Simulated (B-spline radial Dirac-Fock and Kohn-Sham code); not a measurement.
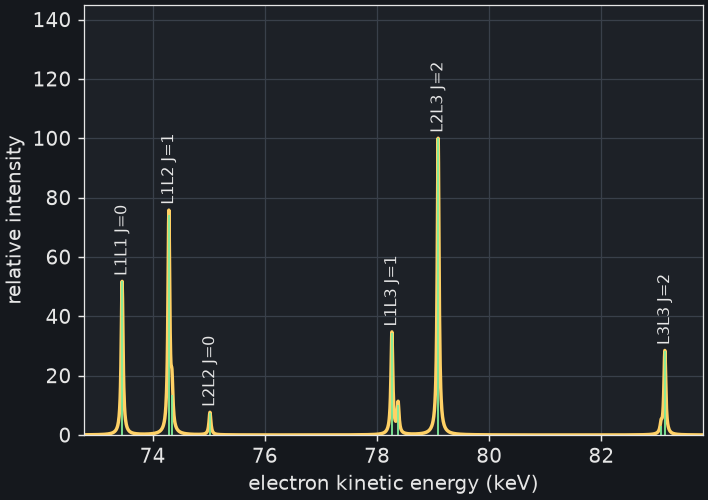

Fig. 1. The Auger multiplet of a K hole with both final holes in L123, lines labelled by the leading pair of holes and J, broadened by 40 eV full width. Kinetic energies count from the vacuum level; very weak lines are left out. Lines are named by their largest jj component, which in light atoms can differ from the customary names. It refers to Np⁺ in the configuration [Rn] 5f4 6d1 7s1. Computed with a radial B-spline solver: Dirac–Fock ΔSCF energies in intermediate coupling of the two holes, Coulomb rates, valence shells as spectators. The Auger rates hold no Breit term, so K-L1L2 is up to 30 % low in heavy atoms.

What can be read from it?

The strongest line is K-L2L3 J=2 at 79.089 keV (31 % of the multiplet), followed by K-L1L2 J=1 at 74.288 keV (23 %), K-L1L1 J=0 at 73.456 keV (16 %), K-L1L3 J=1 at 78.264 keV (11 %). The lines shown span 73.46 keV to 83.13 keV.
